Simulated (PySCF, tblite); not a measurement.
# C6H12Ge2: geometry, infrared bands and NMR shifts

What infrared bands and NMR shifts should C6H12Ge2 (`C=[CH][Ge@H]([CH3])[CH2]C#[C][GeH3]`) show?

The runs use tblite 0.8.0 and PySCF 2.14.0, with density-fitted response routines of our own; the level of theory stands in each step. All values are computed, except where a source is named. Atoms are numbered from 0 throughout.

**1. The molecule as given**

20 atoms, charge 0, multiplicity 1; geometry from: force field or distance geometry start.

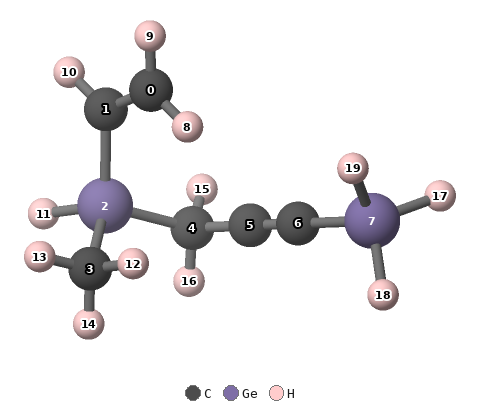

As it starts; carbon dark grey, germanium purple, hydrogen pink, atoms numbered; sticks join atoms by distance.

**2. Optimising the geometry with GFN2-xTB**

What the job is given:

```
{"job": {"kind": "relax", "xc": "GFN2-xTB", "basis": "xTB"}, "charge": 0, "multiplicity": 1}
C     -1.412800     0.560600    -1.761800
C     -2.147600    -0.274100    -1.031400
Ge    -1.572400    -0.777500     0.755200
C     -1.341000     0.831600     1.825300
C      0.081800    -1.783300     0.689000
C      1.153700    -0.928700     0.174600
C      2.040700    -0.216500    -0.243200
Ge     3.421600     0.906000    -0.893500
H     -0.495500     0.988600    -1.378700
H     -1.760300     0.834100    -2.752200
H     -3.071900    -0.687300    -1.415400
H     -2.678800    -1.667900     1.395200
H     -0.564800     1.467400     1.386300
H     -2.292500     1.382700     1.881600
H     -1.029400     0.541200     2.858900
H     -0.045800    -2.653800     0.021700
H      0.342000    -2.131400     1.704300
H      4.433000     0.045700    -1.698800
H      4.132600     1.591800     0.297500
H      2.802400     1.981400    -1.817600
```

Run with:

```console
> OMP_NUM_THREADS=1 python probes_run.py task.json out
```

The driver reads the jobs from task.json and runs them one after another.

Standard output:

```text
step      E/eV     max force
  0    -616.99831    1.327
  1    -617.08555    0.624
  2    -617.12768    0.684
  3    -617.14562    1.032
  4    -617.16114    0.895
  5    -617.17487    0.251
  6    -617.17843    0.157
  7    -617.18298    0.154
  8    -617.18510    0.164
  9    -617.18735    0.124
 10    -617.18869    0.068
 11    -617.18939    0.042
 12    -617.18968    0.050
 13    -617.18993    0.044
 14    -617.19019    0.041
 15    -617.19044    0.039
 16    -617.19064    0.031
 17    -617.19084    0.038
 18    -617.19109    0.050
 19    -617.19146    0.065
 20    -617.19187    0.058
 21    -617.19219    0.038
 22    -617.19239    0.030
 23    -617.19255    0.029
 24    -617.19272    0.034
 25    -617.19290    0.029
 26    -617.19308    0.028
 27    -617.19327    0.031
 28    -617.19350    0.050
 29    -617.19376    0.051
 30    -617.19395    0.029
 31    -617.19407    0.024
 32    -617.19415    0.021
 33    -617.19424    0.027
 34    -617.19434    0.026
 35    -617.19441    0.016
 36    -617.19445    0.015
 37    -617.19448    0.014
 38    -617.19451    0.015
 39    -617.19453    0.011
 40    -617.19454    0.009
```

Relaxation path: (not every step is listed)

```csv
step,energy from step 0 (eV),largest force (eV/Å)
0,0.0000,1.3269
1,-0.0872,0.6244
2,-0.1294,0.6841
3,-0.1473,1.0324
4,-0.1628,0.8951
5,-0.1766,0.2510
6,-0.1801,0.1569
7,-0.1847,0.1544
8,-0.1868,0.1642
10,-0.1904,0.0684
12,-0.1914,0.0497
14,-0.1919,0.0414
16,-0.1923,0.0312
18,-0.1928,0.0497
20,-0.1936,0.0580
22,-0.1941,0.0305
24,-0.1944,0.0336
26,-0.1948,0.0283
28,-0.1952,0.0499
30,-0.1956,0.0287
32,-0.1958,0.0215
34,-0.1960,0.0258
35,-0.1961,0.0163
36,-0.1961,0.0147
37,-0.1962,0.0136
38,-0.1962,0.0152
39,-0.1962,0.0108
40,-0.1962,0.0095
```

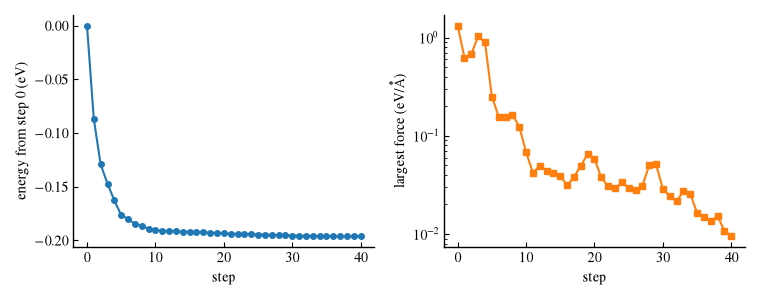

Energy and force, step by step.

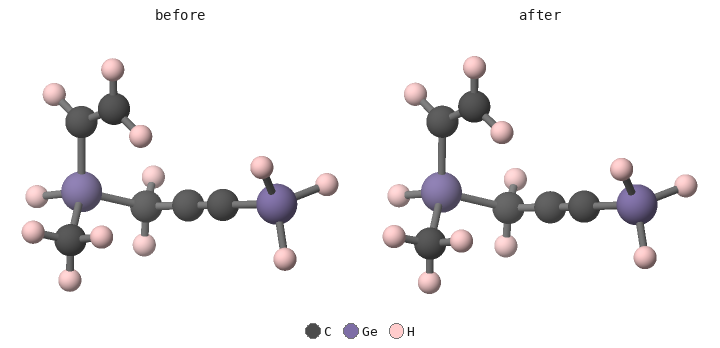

Before and after, at one scale.

Close pairs (by a distance rule), those that changed most:

```csv
bond,before (Å),after (Å),change (Å)
Ge2–C4,1.937,2.011,+0.074
Ge7–H17,1.553,1.492,-0.061
Ge7–H18,1.547,1.493,-0.054
Ge7–H19,1.547,1.494,-0.053
Ge2–H11,1.558,1.523,-0.035
C3–H14,1.118,1.086,-0.032
Ge2–C3,1.946,1.976,+0.030
C4–C5,1.464,1.437,-0.027
```

The end geometry stands in the next job.

**3. Infrared spectrum with GFN2-xTB**

What the job is given:

```
{"job": {"kind": "ir", "xc": "GFN2-xTB", "basis": "xTB"}, "charge": 0, "multiplicity": 1}
C     -1.450665     0.563090    -1.833338
C     -2.150286    -0.253222    -1.062895
Ge    -1.597798    -0.750681     0.754055
C     -1.343175     0.840226     1.898493
C      0.122109    -1.791587     0.696086
C      1.190768    -0.970464     0.196728
C      2.059744    -0.243091    -0.222259
Ge     3.404819     0.891108    -0.890115
H     -0.523998     1.001566    -1.495557
H     -1.761821     0.825481    -2.833944
H     -3.070207    -0.678330    -1.443592
H     -2.662008    -1.667468     1.342154
H     -0.560442     1.464232     1.474882
H     -2.254130     1.427988     1.961768
H     -1.045888     0.556412     2.904014
H     -0.002483    -2.664825     0.052451
H      0.363184    -2.139010     1.703323
H      4.396536     0.103608    -1.678759
H      4.095932     1.570015     0.245793
H      2.784661     1.925630    -1.772325
```

Standard output:

```text
mode    cm-1     km/mol
  1     -18.7      0.00
  2     -10.6      0.03
  3      27.6      0.13
  4      38.6      0.03
  5     111.1      0.86
  6     111.7      0.50
  7     123.9      2.18
  8     134.6      0.25
  9     160.1      0.87
 10     170.6      3.55
 11     291.8      7.69
 12     302.2      0.74
 13     338.7      1.84
 14     450.3     64.66
 15     483.1     33.31
 16     530.4      7.77
 17     541.9    127.37
 18     543.7    125.49
 19     558.3     10.79
 20     583.4     15.42
 21     622.6    101.60
 22     669.3    154.14
 23     710.6     58.89
 24     781.9    474.70
 25     792.5    184.80
 26     811.8     77.83
 27     846.0    117.81
 28     847.5    124.25
 29     916.9     13.79
 30     997.5      4.69
 31    1022.4     21.93
 32    1074.3      0.94
 33    1083.7      7.05
 34    1148.5     29.00
 35    1250.5      4.85
 36    1319.0      3.47
 37    1404.9      0.42
 38    1407.5      2.53
 39    1455.7      0.42
 40    1457.8      0.40
 41    1655.3      1.64
 42    1857.5    569.76
 43    2001.1    213.74
 44    2069.1    456.50
 45    2079.8    459.43
 46    2283.2    200.44
 47    2935.8     26.09
 48    2947.9     23.40
 49    3016.6     16.73
 50    3022.0     16.21
 51    3025.3     52.76
 52    3026.7     17.53
 53    3061.7     36.49
 54    3085.9     51.65
```

Which atoms move in the most intense modes:

```csv
cm⁻¹,km/mol,atoms
669,154.1,H11 76 %
782,474.7,"H18 26 %, H19 25 %, H17 25 %"
792,184.8,"H14 28 %, H13 23 %, C3 12 %"
1858,569.8,H11 99 %
2001,213.7,"H19 43 %, H18 31 %, H17 26 %"
2069,456.5,"H19 54 %, H18 34 %"
2080,459.4,"H17 63 %, H18 34 %"
2283,200.4,"C5 54 %, C6 45 %"
```

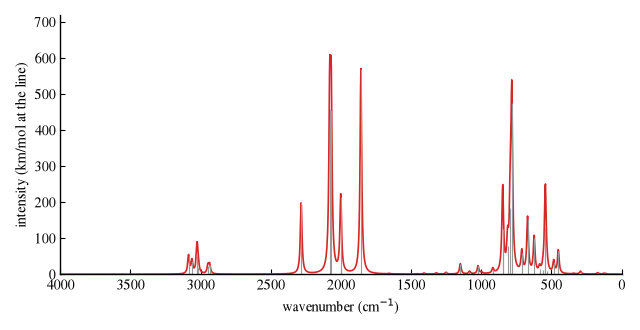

The infrared spectrum from these modes, unscaled. Lines are broadened to a width of 14 cm⁻¹ (Lorentzian).

**4. NMR shieldings: PBE0/pcSseg-1**

Same as in step 3 but for these lines:

```diff
@@ -1,2 +1,2 @@
-{"job": {"kind": "ir", "xc": "GFN2-xTB", "basis": "xTB"}, "charge": 0, "multiplicity": 1}
+{"job": {"kind": "nmr", "xc": "PBE0", "basis": "pcSseg-1"}, "charge": 0, "multiplicity": 1}
 C     -1.450665     0.563090    -1.833338
```

With the program's defaults for keys left out, this is: GIAO PBE0/pcSseg-1 NMR shielding, non-relativistic, gas phase.

Standard output:

```text
coarse grid: 75576 points
cycle   1  E = -4388.3448999055  dE = -6.600e-01  |g| = 1.294e+00  |ddm| = 4.602e+00
cycle   2  E = -4388.2839756272  dE =  6.092e-02  |g| = 1.340e+00  |ddm| = 1.639e+00
cycle   3  E = -4388.4900030897  dE = -2.060e-01  |g| = 1.316e-01  |ddm| = 1.025e+00
cycle   4  E = -4388.4910007324  dE = -9.976e-04  |g| = 9.985e-02  |ddm| = 1.807e-01
cycle   5  E = -4388.4934613017  dE = -2.461e-03  |g| = 1.581e-02  |ddm| = 7.955e-02
cycle   6  E = -4388.4935196168  dE = -5.832e-05  |g| = 4.736e-03  |ddm| = 1.665e-02
cycle   7  E = -4388.4935235008  dE = -3.884e-06  |g| = 1.540e-03  |ddm| = 4.274e-03
final grid: 157792 points
cycle   8  E = -4388.4935138914  dE =  1.076e-06  |g| = 2.619e-03  |ddm| = 4.548e-03
cycle   9  E = -4388.4935097796  dE =  4.112e-06  |g| = 4.779e-03  |ddm| = 5.276e-03
cycle  10  E = -4388.4935156214  dE = -5.842e-06  |g| = 3.647e-04  |ddm| = 3.469e-03
cycle  11  E = -4388.4935156528  dE = -3.135e-08  |g| = 7.792e-05  |ddm| = 2.931e-04
cycle  12  E = -4388.4935156545  dE = -1.715e-09  |g| = 1.626e-05  |ddm| = 9.234e-05
cycle  13  E = -4388.4935156545  dE = -7.549e-11  |g| = 1.936e-06  |ddm| = 1.512e-05
converged SCF energy = -4388.4935156545

GIAO shielding tensors (ppm)
atom      isotropic    diamagn.    paramagn.     s11        s22        s33       span
  0 C       42.688     257.799    -215.110    -81.086     44.447    164.704    245.790
  1 C       43.969     261.292    -217.322    -71.262     34.714    168.456    239.718
  2 Ge    1432.066    2755.975   -1323.909   1357.559   1425.339   1513.299    155.740
  3 C      191.061     251.751     -60.690    180.741    193.950    198.494     17.753
  4 C      177.956     255.356     -77.399    167.392    176.618    189.859     22.467
  5 C       69.388     267.511    -198.124    -35.781    -25.505    269.449    305.230
  6 C      110.941     271.890    -160.949     27.433     35.891    269.499    242.066
  7 Ge    1614.894    2755.842   -1140.948   1578.166   1585.440   1681.076    102.910
  8 H       25.163      36.569     -11.405     20.994     24.731     29.764      8.770
  9 H       25.119      29.848      -4.729     22.753     24.221     28.382      5.629
 10 H       25.007      30.988      -5.981     23.461     23.878     27.683      4.221
 11 H       27.227      29.830      -2.603     21.192     21.271     39.219     18.027
 12 H       30.734      33.973      -3.239     25.126     29.619     37.456     12.329
 13 H       31.408      29.525       1.882     26.219     27.873     40.131     13.913
 14 H       31.502      30.402       1.100     26.559     27.970     39.977     13.419
 15 H       29.687      30.589      -0.902     24.135     28.199     36.728     12.593
 16 H       29.847      30.314      -0.466     24.338     28.212     36.991     12.653
 17 H       27.807      28.159      -0.352     20.642     22.793     39.986     19.344
 18 H       27.818      28.658      -0.839     20.713     23.186     39.555     18.841
 19 H       27.817      29.485      -1.668     20.488     23.944     39.019     18.531
```

It took 1.7 min on 1 thread of Arm Neoverse N1, shared host; peak memory 1.2 GiB.

Shifts follow as δ = σ(reference) − σ, with reference shieldings (ppm) from runs at the same level and on the same kind of geometry: 1H TMS 31.72, 13C TMS 186.9, 73Ge GeMe4 1331. The references are single molecules in the gas phase. Atoms listed in one row are averaged.

```csv
atoms,environment,σ (ppm),δ (ppm)
C0,terminal =CH2 carbon,42.7,144.2
C1,alkene CH,44.0,143.0
C5,alkyne carbon,69.4,117.5
C6,alkyne carbon,110.9,76.0
C4,propargylic sp3 CH2 bonded to Ge,178.0,9.0
C3,methyl carbon bonded to Ge,191.1,-4.1
H10,hydrogen on an alkene CH,25.01,6.71
H9,hydrogen on a terminal =CH2 carbon,25.12,6.60
H8,hydrogen on a terminal =CH2 carbon,25.16,6.55
H11,hydrogen on a germanium bonded to 3 C,27.23,4.49
"H17, H18, H19",hydrogen on a germanium bonded to C,27.81,3.90
H15,hydrogen on a propargylic sp3 CH2 bonded to Ge,29.69,2.03
H16,hydrogen on a propargylic sp3 CH2 bonded to Ge,29.85,1.87
"H12, H13, H14",hydrogen on a methyl carbon bonded to Ge,31.21,0.50
Ge2,"germanium bonded to 3 C, H",1432,-101
Ge7,"germanium bonded to C, 3 H",1615,-284
```

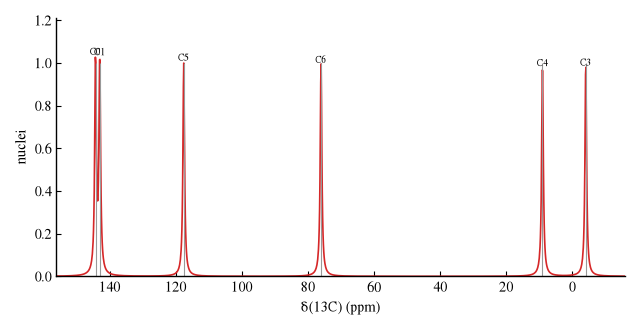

13C lines at the computed shifts, without couplings. Lines are broadened to a width of 0.59 ppm (Lorentzian).

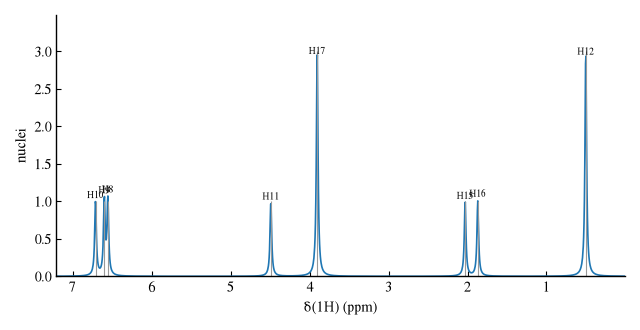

1H lines at the computed shifts, without couplings. Lines are broadened to a width of 0.02 ppm (Lorentzian).

Charges from the same density, by scheme (e):

```csv
atoms,Mulliken,IAO,Hirshfeld,ESP fit
C0,-0.13,-0.27,-0.09,-0.29
C1,-0.51,-0.39,-0.14,-0.36
Ge2,0.63,0.80,0.39,0.73
C3,-0.53,-0.68,-0.20,-0.69
C4,-0.42,-0.52,-0.14,-0.61
C5,-0.02,-0.01,-0.03,0.21
C6,-0.44,-0.37,-0.19,-0.40
Ge7,0.34,0.53,0.32,0.37
```

Mulliken charges:

C0 -0.13; C1 -0.51; Ge2 0.63; C3 -0.53; C4 -0.42; C5 -0.02; C6 -0.44; Ge7 0.34; H8 0.13; H9 0.12; H10 0.11; H11 0.00; H12 0.14; H13 0.14; H14 0.14; H15 0.17; H16 0.17; H17 -0.01; H18 -0.01; H19 -0.02

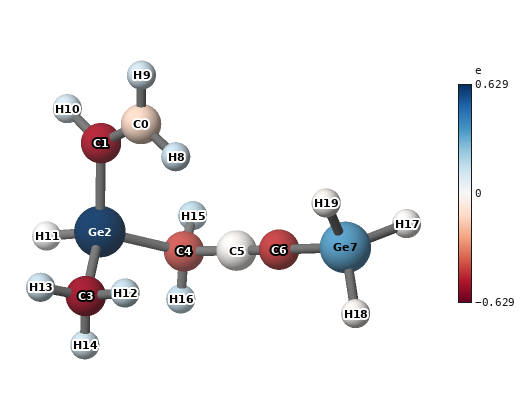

Mulliken charges, as colours on the atoms.

Mayer bond orders: C0–C1 1.96, C1–Ge2 0.89, Ge2–C3 1.02, Ge2–C4 0.90, C4–C5 1.07, C5–C6 2.68, C6–Ge7 0.88.

**5. Outcome**

```
                                                              quantity                                               value
                             strongest single infrared mode (GFN2-xTB)                               1858 cm⁻¹, 570 km/mol
                                          zero-point energy (GFN2-xTB)                                       88.9 kcal/mol
                                13C shifts against TMS (PBE0/pcSseg-1)            144.2, 143.0, 117.5, 76.0, 9.0, -4.1 ppm
1H shifts against TMS (PBE0/pcSseg-1, means over atoms taken as alike)  6.71, 6.60, 6.55, 4.49, 3.90, 2.03, 1.87, 0.50 ppm
                             73Ge shifts against GeMe4 (PBE0/pcSseg-1)                                      -101, -284 ppm
```

**Reading.** The optimisation took 40 steps and gained 0.196 eV; among the close pairs (by a distance rule), Ge2–C4 changed most, from 1.937 to 2.011 Å. The lowest mode is slightly imaginary (19i cm⁻¹), a soft motion within the noise of the Hessian, so the minimum is not strictly shown. The strongest single mode, at 1858 cm⁻¹, moves mainly H11. GFN2-xTB is a fitted tight-binding method: band positions and strengths are rough. Its intensities can rank the bands wrongly. C0 (terminal =CH2 carbon) lies farthest downfield among carbon, at 144.2 ppm; the olefinic region. H10 (hydrogen on an alkene CH) lies farthest downfield among hydrogen, at 6.71 ppm; olefinic region. At PBE0/pcSseg-1: The widest tensor belongs to C5: span 305 ppm, with a paramagnetic part of -198 ppm. Spin-orbit coupling is left out, which matters for shieldings and couplings at and beside the heavy atoms.
